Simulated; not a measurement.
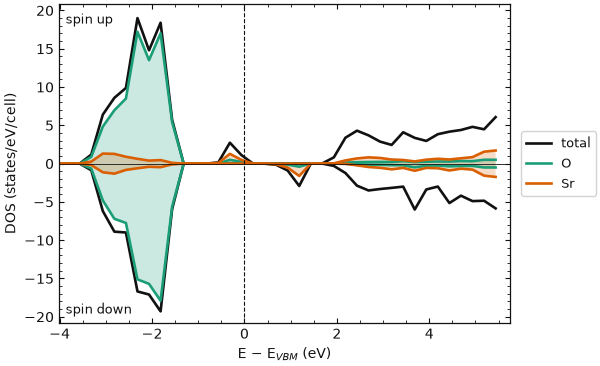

Density of states. Energies are counted from the top of the valence band. The partial curves are projected on Löwdin-orthogonalised atomic shells; they sum to less than the total at higher energies, where shells without a projector contribute. Spin-down states are drawn negative.

The material is Sr₈O₇ (defect cell), 15 atoms in the cell, cell charge +1 e.

Level of theory: DFT with PBE, PAW plane waves, spin-polarised, 4×4×4 k mesh, 420 eV cutoff, Fermi-Dirac smearing of 0.1 eV.

Is there a gap at the Fermi level, and how wide?

Answer. There is a gap; over the k points computed it is 0.42 eV.

Is the cell magnetic? Give the net moment.

Answer. The two spin channels differ: the cell has a net moment of 1.0 μB, with spin up in the majority.

The atoms aren't at rest in this cell (largest force 1.3 eV/Å), so the relaxed material can differ. The cell carries a charge of +1 e on a uniform background.

Timing: the run behind this (15 atoms in its input) needed 62 s (wall time) on 2 threads (processor not recorded). The program was a development build.
